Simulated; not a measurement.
# Co(0001) / 3 layers graphene / Co(0001): current against voltage, part 3 of 3

How does Co(0001) / 3 layers graphene / Co(0001) conduct as the bias rises, and where does the voltage fall?

unnamed code; plane-wave DFT, PBE+D3(BJ), PAW files, collinear spin; relaxation of a short slab with its lowest layers held (the session's first sound run).

So far. Step 2 (Relaxing the junction's middle): The largest force component on a free atom ends at 0.013 eV/Å, under the tolerance of 0.03, after 7 steps. Step 3 (Current against voltage): The biased cycles converged, and the potential of a lead differs from one period to the next by at most 22 meV, within some hundredths of an eV as wanted.

## Step 5: The sweep with antiparallel moments

The upper electrode's moments are turned round and all else is kept, so that majority electrons of one side must enter minority states of the other.

This step: plane-wave DFT, PBE, PAW files, collinear spin; density and current solved under bias between two reservoirs (Landauer), middle relaxed in a short slab, bulk layers laid on.

The input, input.yaml:

```yaml
crystal:
  lattice:
    - [2.5054, 0.0, 0.0]
    - [-1.2527, 2.1697400466, 0.0]
    - [0.0, 0.0, 71.5560757689]
  atoms:
    - { symbol: Co, position: [0.0, 0.0, 0.0978253758], spin: 2.0 }
    - { symbol: Co, position: [0.3333333333, 0.6666666667, 0.1263994693], spin: 2.0 }
    - { symbol: Co, position: [0.0, 0.0, 0.1549735628], spin: 2.0 }
    - { symbol: Co, position: [0.3333333333, 0.6666666667, 0.1835476563], spin: 2.0 }
    - { symbol: Co, position: [0.0, 0.0, 0.2121217498], spin: 2.0 }
    - { symbol: Co, position: [0.3333333333, 0.6666666667, 0.2406958433], spin: 2.0 }
    - { symbol: Co, position: [0.0, 0.0, 0.2692699368], spin: 2.0 }
    - { symbol: Co, position: [0.3333333333, 0.6666666667, 0.2978440303], spin: 2.0 }
    - { symbol: Co, position: [0.0, 0.0, 0.3264181238], spin: 2.0 }
    - { symbol: Co, position: [0.3333333333, 0.6666666667, 0.3549922173], spin: 2.0 }
    - { symbol: Co, position: [0.0, 0.0, 0.3835663108], spin: 2.0 }
    - { symbol: Co, position: [0.3333333333, 0.6666666667, 0.4115528486], spin: 2.0 }
    - { symbol: Co, position: [0.0, 0.0, 0.4385142297], spin: 2.0 }
    - { symbol: C, position: [0.0, 0.0, 0.4677748188] }
    - { symbol: C, position: [0.3333333333, 0.6666666667, 0.4674982998] }
    - { symbol: C, position: [0.0, 0.0, 0.5139700635] }
    - { symbol: C, position: [0.6666666667, 0.3333333333, 0.5139721839] }
    - { symbol: C, position: [0.0, 0.0, 0.560253007] }
    - { symbol: C, position: [0.3333333333, 0.6666666667, 0.5605196285] }
    - { symbol: Co, position: [0.0, 0.0, 0.589513039], spin: -2.0 }
    - { symbol: Co, position: [0.3333333333, 0.6666666667, 0.6164336892], spin: -2.0 }
    - { symbol: Co, position: [0.0, 0.0, 0.6450077827], spin: -2.0 }
    - { symbol: Co, position: [0.3333333333, 0.6666666667, 0.6735818762], spin: -2.0 }
    - { symbol: Co, position: [0.0, 0.0, 0.7021559697], spin: -2.0 }
    - { symbol: Co, position: [0.3333333333, 0.6666666667, 0.7307300632], spin: -2.0 }
    - { symbol: Co, position: [0.0, 0.0, 0.7593041567], spin: -2.0 }
    - { symbol: Co, position: [0.3333333333, 0.6666666667, 0.7878782502], spin: -2.0 }
    - { symbol: Co, position: [0.0, 0.0, 0.8164523437], spin: -2.0 }
    - { symbol: Co, position: [0.3333333333, 0.6666666667, 0.8450264372], spin: -2.0 }
    - { symbol: Co, position: [0.0, 0.0, 0.8736005307], spin: -2.0 }
    - { symbol: Co, position: [0.3333333333, 0.6666666667, 0.9021746242], spin: -2.0 }
magnetization:
  spin_polarized: true
kpoints:
  mp_grid: { grid: [9, 9, 1] }
hamiltonian:
  xc: pbe
scf:
  occupations: { method: fermi_dirac, width: 0.1 }
  max_iter: 80
output:
  current_voltage:
    leads: [[4, 6], [25, 27]]
    bias: [0.25, 0.5, 1.0]
    kmesh: [24, 24]
    de: 0.036
    electrode_ends: [12, 19]
  write_potential: true
  write_density: true
  volumetric_format: npy
```

Run with:

```bash
$ dft run input.yaml --threads 4 --pin off --max-ram 15360MiB --backend cpu --events-out ev --progress --plain --runs-dir out
```

Numbers of over 12 decimals in the logs are rounded to 6 here.

Output:

```text
[...]
Crystal: 31 atoms, lattice volume = 388.984 Å³
Basis set: ecut = 420 eV, 7565 PW (Γ)
Bands: 300, of which v1, the nominal top of the filled ones, is band 225 counted from 1 (224 counted from 0)
Symmetry: 6 space group operations
[...]
k-points: 12 of 81 (time reversal used)
[...]
Starting moments: Σ|m| = 50 μB on 25 of 31 sites
[...]
SCF iter   1: F=—  HF=-129649.770733 eV  |F-HF|=—  |Δ(HF+E_count)|=         —  Δρ=5.71e-2 (↑5.71e-2 ↓5.70e-2)  dr2=5.46e1  dr2_m=1.10e0  M=1.643 μB ∫|m|=45.516 μB  β_m=0.30  ethr=3.10e-3  ⟨swp⟩=6.1  Hψ=28449  notcnv=0  defer=556
[...]
SCF iter  17: F=-129656.692581 eV  HF=-129656.692581 eV  |F-HF|=3.84e-8  |Δ(HF+E_count)|=   9.79e-9  Δρ=1.21e-6 (↑1.14e-6 ↓1.21e-6)  dr2=3.95e-8  dr2_m=8.44e-10  M=1.598 μB ∫|m|=43.991 μB  ethr=8.73e-12  ⟨swp⟩=11.2  Hψ=42814  notcnv=0
SCF 1 converged in 17 iterations: F = -129656.692581 eV  dr2 = 3.95e-8
[...]
bias +0 V, iteration  1: dr2 1.75e-1 eV, mean Fermi level 13.3191 eV
bias +0 V, iteration  2: dr2 6.66e-2 eV, mean Fermi level 13.3199 eV
bias +0 V, iteration  3: dr2 7.26e-3 eV, mean Fermi level 13.3205 eV
bias +0 V, iteration  4: dr2 3.23e-3 eV, mean Fermi level 13.3230 eV
bias +0 V, iteration  5: dr2 1.56e-3 eV, mean Fermi level 13.3192 eV
bias +0 V, iteration  6: dr2 1.59e-4 eV, mean Fermi level 13.3200 eV
bias +0 V, iteration  7: dr2 3.01e-5 eV, mean Fermi level 13.3201 eV
bias +0 V, iteration  8: dr2 1.72e-5 eV, mean Fermi level 13.3209 eV
bias +0 V, iteration  9: dr2 1.93e-6 eV, mean Fermi level 13.3209 eV
bias +0 V, iteration 10: dr2 3.49e-6 eV, mean Fermi level 13.3210 eV
bias +0 V, iteration 11: dr2 1.05e-6 eV, mean Fermi level 13.3210 eV
bias +0 V, iteration 12: dr2 2.17e-7 eV, mean Fermi level 13.3210 eV
bias +0 V, iteration 13: dr2 1.68e-8 eV, mean Fermi level 13.3210 eV
bias +0.25 V, iteration  1: dr2 3.62e2 eV, mean Fermi level 13.3143 eV
bias +0.25 V, iteration  2: dr2 1.36e2 eV, mean Fermi level 13.3187 eV
bias +0.25 V, iteration  3: dr2 4.71e-1 eV, mean Fermi level 13.3177 eV
bias +0.25 V, iteration  4: dr2 2.16e-2 eV, mean Fermi level 13.3161 eV
bias +0.25 V, iteration  5: dr2 2.33e-2 eV, mean Fermi level 13.3231 eV
bias +0.25 V, iteration  6: dr2 3.98e-3 eV, mean Fermi level 13.3175 eV
bias +0.25 V, iteration  7: dr2 8.18e-3 eV, mean Fermi level 13.3197 eV
bias +0.25 V, iteration  8: dr2 1.96e-3 eV, mean Fermi level 13.3188 eV
bias +0.25 V, iteration  9: dr2 2.77e-3 eV, mean Fermi level 13.3188 eV
bias +0.25 V, iteration 10: dr2 1.68e-3 eV, mean Fermi level 13.3186 eV
bias +0.25 V, iteration 11: dr2 5.59e-5 eV, mean Fermi level 13.3188 eV
bias +0.25 V, iteration 12: dr2 1.02e-5 eV, mean Fermi level 13.3188 eV
bias +0.25 V, iteration 13: dr2 1.20e-5 eV, mean Fermi level 13.3188 eV
bias +0.25 V, iteration 14: dr2 1.27e-5 eV, mean Fermi level 13.3188 eV
bias +0.25 V, iteration 15: dr2 5.07e-7 eV, mean Fermi level 13.3188 eV
bias +0.25 V, iteration 16: dr2 8.14e-8 eV, mean Fermi level 13.3188 eV
bias +0.5 V, iteration  1: dr2 2.74e-3 eV, mean Fermi level 13.3167 eV
bias +0.5 V, iteration  2: dr2 1.58e-4 eV, mean Fermi level 13.3188 eV
bias +0.5 V, iteration  3: dr2 3.72e-5 eV, mean Fermi level 13.3188 eV
bias +0.5 V, iteration  4: dr2 3.74e-6 eV, mean Fermi level 13.3188 eV
bias +0.5 V, iteration  5: dr2 5.85e-6 eV, mean Fermi level 13.3188 eV
bias +0.5 V, iteration  6: dr2 5.07e-6 eV, mean Fermi level 13.3189 eV
bias +0.5 V, iteration  7: dr2 6.73e-7 eV, mean Fermi level 13.3188 eV
bias +0.5 V, iteration  8: dr2 1.10e-7 eV, mean Fermi level 13.3188 eV
bias +0.5 V, iteration  9: dr2 7.51e-8 eV, mean Fermi level 13.3188 eV
bias +1 V, iteration  1: dr2 1.32e-3 eV, mean Fermi level 13.3162 eV
bias +1 V, iteration  2: dr2 4.04e-4 eV, mean Fermi level 13.3179 eV
bias +1 V, iteration  3: dr2 1.08e-4 eV, mean Fermi level 13.3178 eV
bias +1 V, iteration  4: dr2 2.66e-4 eV, mean Fermi level 13.3174 eV
bias +1 V, iteration  5: dr2 1.13e-5 eV, mean Fermi level 13.3178 eV
bias +1 V, iteration  6: dr2 1.50e-5 eV, mean Fermi level 13.3176 eV
bias +1 V, iteration  7: dr2 3.90e-6 eV, mean Fermi level 13.3176 eV
bias +1 V, iteration  8: dr2 1.32e-6 eV, mean Fermi level 13.3176 eV
bias +1 V, iteration  9: dr2 1.11e-6 eV, mean Fermi level 13.3176 eV
bias +1 V, iteration 10: dr2 8.54e-8 eV, mean Fermi level 13.3175 eV
transmission: 612 of 6100 steps passed
transmission: 1220 of 6100 steps passed
[...]
transmission: 6100 of 6100 steps passed
[...]
SCF converged after 17 iterations
Magnetization: 1.5979 μB (225.2990 up, 223.7010 down)
Absolute magnetization: 44.0060 μB (∫|ρ↑−ρ↓|, with the PAW one-centre terms)
[...]
Per-site moments (μB) at R_I (Å): [(1.771761, 1.033141), (1.690286, 1.033141), (1.651491, 1.033141), (1.660092, 1.033141), (1.656090, 1.033141), (1.653594, 1.033141), (1.657649, 1.033141), (1.661171, 1.033141), (1.655149, 1.033141), (1.662030, 1.033141), (1.644475, 1.019032), (1.621087, 0.994660), (1.522646, 0.863681), (-0.031809, 0.596734), (0.032317, 0.596734), (9.402484136861517e-6, 0.596679), (6.66313473384086e-6 [...]
Free energy (F): -129656.692581 eV
[...]
Internal energy: -129655.876917 eV  (E = F + TS)
E sigma→0 (E₀):  -129656.284749 eV
Entropy (-TS):   -0.815664 eV (-26.312 meV/atom)
Fermi energy:    13.316386 eV
[...]
--- Band table (eV; the first three rows and the last of 24) ---
  k-point 0 ↑: bands = [... 221 lower, 12.4191, 12.4408, 12.4408, 12.4555, 12.4555, 12.5064, 12.5064, 12.5905, ... 71 higher]
  k-point 1 ↑: bands = [... 221 lower, 12.5099, 12.5181, 12.5570, 12.5739, 12.5943, 12.5982, 12.6322, 12.6843, ... 71 higher]
  k-point 2 ↑: bands = [... 221 lower, 12.7382, 12.7509, 12.7554, 12.8013, 12.8739, 12.9584, 13.0465, 13.1125, ... 71 higher]
  k-point 11 ↓: bands = [... 221 lower, 13.5918, 13.7135, 13.8872, 13.9473, 14.0535, 14.1441, 14.1710, 14.1807, ... 71 higher]
--- Current–voltage curve ---
[...]
electrodes : end at 31.38 and 42.18 Å
  density    : 323 bands, filled at a thermal energy of 1.000e-1 eV; current at 300 K
[...]
+0.25     3.9935e-9           5.2800e-9            3.9814e-9      9.6783e-10     +0.249           1.50e-3           22.0   16
[...]
At 0 V the conductance is 1.4636e-8 S, 2.6924e11 S/m².
[...]
```

The job ended after 43 min (4 threads of Arm Neoverse V1, shared host; peak memory 4.4 GiB).

Numbers from this step:

```yaml
free_energy: -129656.6926 eV
energy_at_zero_smearing: -129656.2847 eV
magnetization: 1.598 μB
conductance_at_0_v: 2.69e11 S/m²
conductance_at_0_v_per_cell: 1.89e-4 G₀
current_at_0p25_v: 3.99e-9 A
current_at_0p5_v: 9.85e-9 A
current_at_1_v: 3.13e-8 A
voltage_drop_at_1_v: 0.9977 V
i_v_at_the_lowest_positive_bias_per_cell: 2.06e-4 G₀
```

Cell area 5.436 Å². Current through one cell against bias:

| bias (V) | I (nA) | current ampere up (nA) | current_ampere down (nA) |
| --- | --- | --- | --- |
| 0.000 | 0 | 0 | 0 |
| 0.250 | 3.99 | 2.35 | 1.64 |
| 0.500 | 9.85 | 6.28 | 3.57 |
| 1.000 | 31.3 | 21.3 | 9.99 |

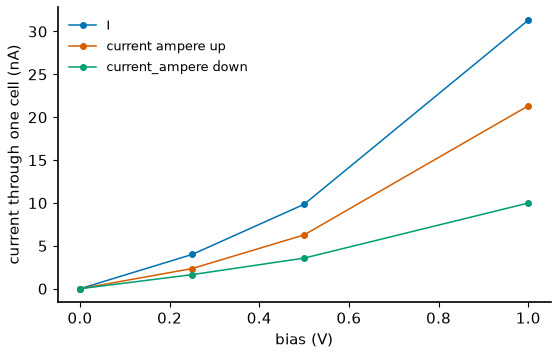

Current through one cell against bias.

Curves for up to five of the biases; the window between the two Fermi levels is ±V/2. Table of transmission per spin, zone mean, spin up by energy, zero at the mean Fermi level; read off at these points:

| energy (eV) | 0 V | 0.25 V | 0.5 V | 1 V |
| --- | --- | --- | --- | --- |
| -0.70 | - | - | - | 6.3e-4 |
| -0.68 | - | - | - | 7.7e-4 |
| -0.60 | - | - | - | 4.6e-4 |
| -0.50 | - | - | 6.2e-4 | 3.5e-4 |
| -0.43 | - | - | 9.3e-4 | 6.4e-4 |
| -0.40 | - | - | 6.3e-4 | 4.7e-4 |
| -0.30 | - | 1.4e-4 | 1.8e-4 | 4.5e-4 |
| -0.25 | 2.4e-4 | 2.1e-4 | 1.6e-4 | 4.5e-4 |
| -0.20 | 1.8e-4 | 2.0e-4 | 1.8e-4 | 5.7e-4 |
| -0.18 | 2.0e-4 | 2.0e-4 | 1.9e-4 | 6.0e-4 |
| -0.10 | 1.9e-4 | 2.0e-4 | 3.2e-4 | 5.2e-4 |
| -0.07 | 2.2e-4 | 2.2e-4 | 2.8e-4 | 4.3e-4 |
| 0.00 | 1.9e-4 | 2.7e-4 | 2.6e-4 | 5.2e-4 |
| 0.10 | 2.4e-4 | 2.3e-4 | 4.2e-4 | 4.6e-4 |
| 0.14 | 3.0e-4 | 2.8e-4 | 3.4e-4 | 4.9e-4 |
| 0.20 | 2.2e-4 | 3.9e-4 | 5.2e-4 | 4.6e-4 |
| 0.22 | 2.3e-4 | 4.0e-4 | 6.0e-4 | 4.2e-4 |
| 0.30 | - | 4.1e-4 | 4.7e-4 | 5.2e-4 |
| 0.32 | - | 5.4e-4 | 4.4e-4 | 6.7e-4 |
| 0.36 | - | 5.8e-4 | 4.8e-4 | 5.4e-4 |
| 0.40 | - | - | 5.1e-4 | 6.1e-4 |
| 0.50 | - | - | 5.0e-4 | 6.5e-4 |
| 0.60 | - | - | - | 6.5e-4 |
| 0.70 | - | - | - | 6.4e-4 |

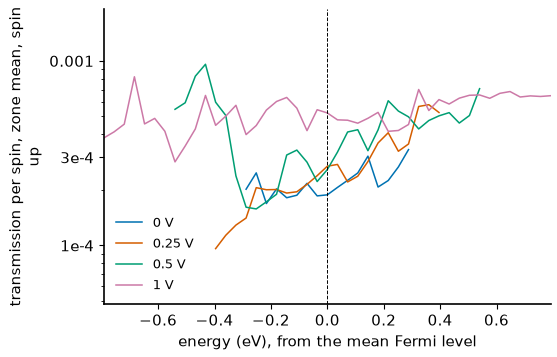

Transmission per spin, zone mean, spin up, plotted against energy.

Curves for up to five of the biases; the window between the two Fermi levels is ±V/2. The transmission per spin, zone mean, spin down by energy, zero at the mean Fermi level; read off at these points:

| energy (eV) | 0 V | 0.25 V | 0.5 V | 1 V |
| --- | --- | --- | --- | --- |
| -0.60 | - | - | - | 2.5e-4 |
| -0.40 | - | - | 2.6e-4 | 2.7e-4 |
| -0.25 | 2.5e-4 | 1.4e-4 | 1.5e-4 | 3.9e-4 |
| -0.20 | 1.9e-4 | 1.2e-4 | 8.6e-5 | 2.8e-4 |
| -0.07 | 1.9e-4 | 1.8e-4 | 1.2e-4 | 3.3e-4 |
| 0.00 | 1.7e-4 | 1.5e-4 | 2.3e-4 | 1.8e-4 |
| 0.14 | 2.8e-4 | 2.3e-4 | 2.8e-4 | 1.7e-4 |
| 0.20 | 2.2e-4 | 3.0e-4 | 2.6e-4 | 1.8e-4 |
| 0.25 | 2.7e-4 | 3.7e-4 | 2.5e-4 | 2.0e-4 |
| 0.40 | - | - | 3.5e-4 | 2.7e-4 |
| 0.58 | - | - | - | 5.0e-4 |
| 0.60 | - | - | - | 4.5e-4 |

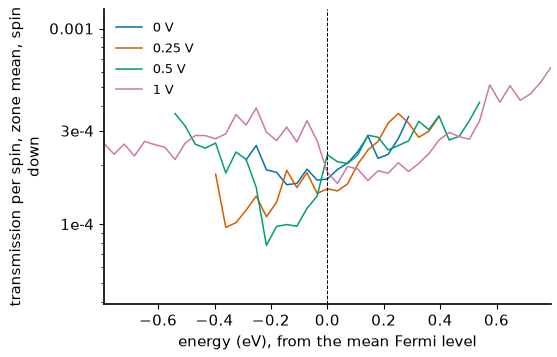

Transmission per spin, zone mean, spin down, plotted against energy.

Open channels of the leads at 0 V, zone mean against energy, zero at the Fermi level:

| energy (eV) | channels left up | channels_left down | channels right up | channels_right down |
| --- | --- | --- | --- | --- |
| -0.288 | 0.531 | 1.23 | 1.21 | 0.531 |
| -0.252 | 0.531 | 1.26 | 1.26 | 0.531 |
| -0.216 | 0.552 | 1.29 | 1.27 | 0.531 |
| -0.180 | 0.594 | 1.27 | 1.27 | 0.594 |
| -0.144 | 0.562 | 1.29 | 1.29 | 0.562 |
| -0.108 | 0.583 | 1.28 | 1.28 | 0.583 |
| -0.072 | 0.583 | 1.23 | 1.23 | 0.583 |
| -0.036 | 0.583 | 1.30 | 1.30 | 0.583 |
| 0.000 | 0.583 | 1.26 | 1.28 | 0.583 |
| 0.036 | 0.583 | 1.32 | 1.32 | 0.583 |
| 0.072 | 0.573 | 1.27 | 1.27 | 0.573 |
| 0.108 | 0.573 | 1.31 | 1.31 | 0.573 |
| 0.144 | 0.562 | 1.31 | 1.31 | 0.562 |
| 0.180 | 0.542 | 1.26 | 1.24 | 0.542 |
| 0.216 | 0.562 | 1.24 | 1.24 | 0.562 |
| 0.252 | 0.604 | 1.24 | 1.24 | 0.604 |
| 0.288 | 0.604 | 1.20 | 1.20 | 0.604 |

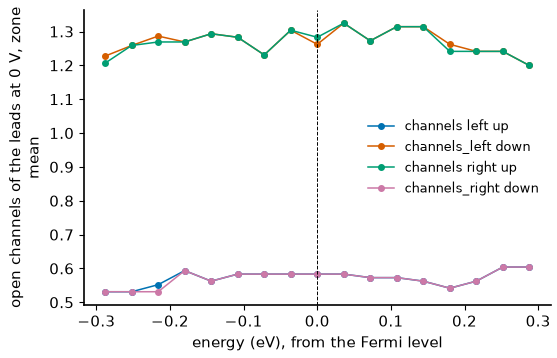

Open channels of the leads at 0 V, zone mean against energy.

Table of Hartree potential energy less that at 0 V, planar mean by z:

| z (Å) | 0.25 V (eV) | 0.5 V (eV) | 1 V (eV) |
| --- | --- | --- | --- |
| 0 | -0.0015 | -5.0e-4 | -0.0054 |
| 5 | 0.113 | 0.228 | 0.457 |
| 10 | 0.123 | 0.248 | 0.497 |
| 15 | 0.123 | 0.248 | 0.497 |
| 20 | 0.123 | 0.248 | 0.496 |
| 25 | 0.123 | 0.248 | 0.496 |
| 30 | 0.122 | 0.246 | 0.491 |
| 35 | 0.0468 | 0.0765 | 0.153 |
| 40 | -0.116 | -0.235 | -0.463 |
| 45 | -0.127 | -0.252 | -0.502 |
| 50 | -0.127 | -0.252 | -0.503 |
| 55 | -0.127 | -0.251 | -0.501 |
| 60 | -0.127 | -0.253 | -0.504 |
| 65 | -0.128 | -0.253 | -0.505 |
| 70 | -0.0381 | -0.0738 | -0.154 |

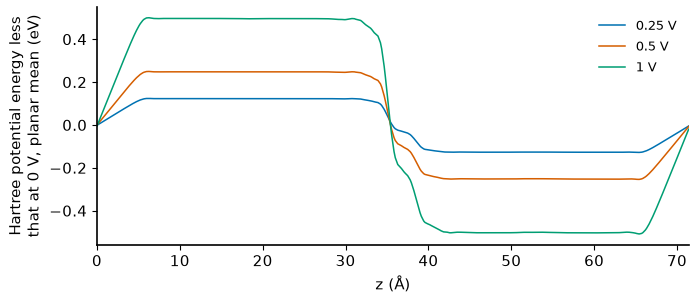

Hartree potential energy less that at 0 V, planar mean, plotted against z.

The conductance at 0 V is 2.7e11 S/m², 58 % under the 6.5e11 S/m² of the last finished run.

## Step 6: Differences of the sweep

This step: plane-wave DFT, PBE, PAW files, collinear spin; density and current solved under bias between two reservoirs (Landauer), differences of the sweep.

dI/dV by differences against bias:

| bias (V) | dI/dV by differences (G0 a cell) |
| --- | --- |
| 0.125 | 2.1e-4 |
| 0.375 | 3.0e-4 |
| 0.750 | 5.5e-4 |

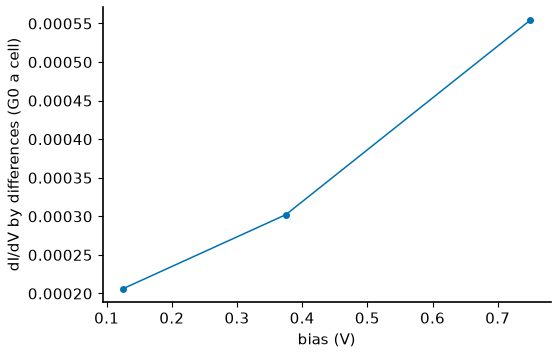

dI/dV by differences, plotted against bias.

## Step 7: Magnetoresistance at zero bias

This step: plane-wave DFT, PBE, PAW files, collinear spin; density and current solved under bias between two reservoirs (Landauer), middle relaxed in a short slab, bulk layers laid on; (parallel - antiparallel) / antiparallel.

Numbers from this step:

- parallel: 6.46e11
- antiparallel: 2.69e11
- tunnel magnetoresistance: 139.8 %

The parallel state passes 2.40 times what the antiparallel one does.

## Step 8: Magnetoresistance at 0.5 V

This step gave:

```
parallel                 : 1.70e-8
antiparallel             : 9.85e-9
tunnel magnetoresistance : 72.39 %
```

The parallel state passes 1.72 times what the antiparallel one does.

## Step 9: Magnetoresistance at 1 V

This step gave:

- parallel: 4.80e-8
- antiparallel: 3.13e-8
- tunnel magnetoresistance: 53.34 %

The parallel state passes 1.53 times what the antiparallel one does.

## Step 10: Summary of results

| Quantity | Value |
| --- | --- |
| conductance at 0 V, parallel moments | 6.5e11 S/m² |
| current density at 0.25 V, parallel moments | 1.52e11 A/m² |
| current density at 0.5 V, parallel moments | 3.12e11 A/m² |
| current density at 1 V, parallel moments | 8.84e11 A/m² |
| voltage drop at 1 V, parallel moments | 0.998 V |
| tunnel magnetoresistance (at zero bias) | 140 % |
| tunnel magnetoresistance (of the current at 0.5 V) | 72.4 % |
| tunnel magnetoresistance (of the current at 1 V) | 53.3 % |

What this shows: With parallel moments the junction passes 8.8e11 A/m² at 1 V and has a conductance of 6.5e11 S/m² at 0 V; the magnetoresistance at zero bias is 140 %. With 4.5e-4 G0 per surface cell the junction is in the tunnelling regime. 99.8 % of the bias falls between the cuts in the two leads at 1 V, the rest at the reservoirs. I/V changes by a factor of 1.5 from 0.25 to 1 V: the curve is superlinear. The program's estimate of what unresolved edges and levels may hide is 0.65 times the current at worst; it passes a fifth at 0.25 and 1 V, so those currents, and ratios taken from them, are uncertain by as much. On every other k-point the current of the parallel run differs by up to 31 % (at 1 V), so the mesh isn't converged. On every other k-point the current of the antiparallel run differs by up to 32 % (at 0.25 V), so the mesh isn't converged. There the estimate for unresolved edges and levels reaches 7.5 times the current. The magnetoresistance goes from 140 % at zero bias to 53 % at the largest bias. Spin flips, magnons and disorder, which lower it in experiments, are absent. Near the Fermi level graphene has states only about the K points; elsewhere in the zone it is a barrier, so the current depends on which wavevectors the leads offer. One magnetic start was tried for each arrangement, and the two spins conduct in parallel without mixing. The graphene is strained by 1.8 % in plane.

[Logs are printed without paths, hosts, clocks, repeated set-up lines and the standing remarks that a program may print on its own settings, such as how far it seeks lower states.]

[Hosts, paths, dates, database ids (printed as entryN), source tags and the programs' standing remarks are cut or masked in the printed files.]
